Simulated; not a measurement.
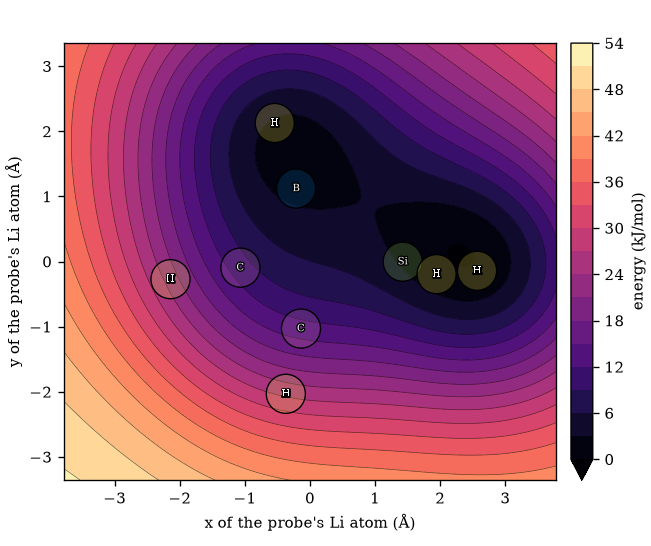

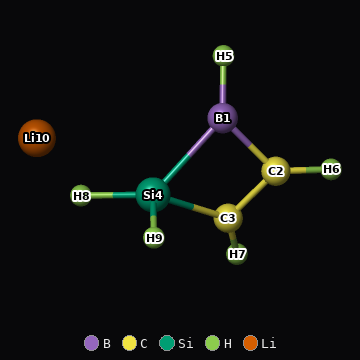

Energy landscape of C₂H₅BSi (SMILES B1C=C[SiH2]1) with the probe Li+. The probe is moved over a plane parallel to the molecule's main plane, 3.35 Å above it. First axis: x of the probe's Li atom. Second axis: y of the probe's Li atom. Nothing is relaxed (molecule and probe rigid). Grid: 19 × 17 points. Points are written as (first, second). All energies are given in kJ/mol relative to the lowest grid point. Computed with RKS PBE0-D4/def2-SVP.

In the figure: filled contours, labelled circles for the molecule's atoms, projected on the plane. Between grid points the surface is interpolated. The second picture is the structure at the lowest point.

### Describe this landscape.

The lowest grid point is at (2.52 Å, 0.00 Å) [nearest 1 H at 2.51 Å]. There is a further well near (−0.42 Å, 1.68 Å) [nearest 1 H at 2.67 Å] (1.4 kJ/mol above the lowest at that grid point). The highest grid point, (−3.78 Å, −3.36 Å), lies 51.4 kJ/mol above the lowest. On the interpolated surface the easiest way out of the lowest well to the well at about (−0.27 Å, 1.66 Å) passes a barrier of about 3.2 kJ/mol, counted from the interpolated bottom of the well. Fitted over the points near the minimum, the curvatures are about 0.087 and 0.15 eV/Å² along the soft and the stiff direction.

Grid values (kJ/mol):

```tsv
y of the probe's Li atom ↓, x of the probe's Li atom →	−3.36	−2.52	−1.68	−0.84	0.00	0.84	1.68	2.52	3.36
3.36	35.8	28.7	20.7	15.1	14.5	18.3	23.5	28.5	32.8
2.52	33.7	24.2	13.6	6.2	5.2	9.6	15.6	21.3	26.9
1.68	32.9	22.3	10.8	2.9	1.4	4.3	8.1	12.5	18.7
0.84	33.7	23.2	12.1	4.9	2.9	3.1	2.6	3.7	10.0
0.00	36.0	26.0	15.6	8.5	6.0	4.7	1.5	0.0	5.7
−0.84	39.6	31.0	21.4	14.2	11.3	10.1	7.2	5.4	10.0
−1.68	43.9	37.5	29.9	23.6	20.8	20.1	18.7	17.7	20.8
−2.52	47.9	43.9	38.8	34.4	32.2	31.6	30.9	30.5	32.0
−3.36	50.7	48.6	45.8	43.1	41.6	40.9	40.2	39.8	40.1
```

The table holds every second grid line.

The whole map (323 points run) took 41 min on 1 thread of Arm Neoverse N1, on a shared host.
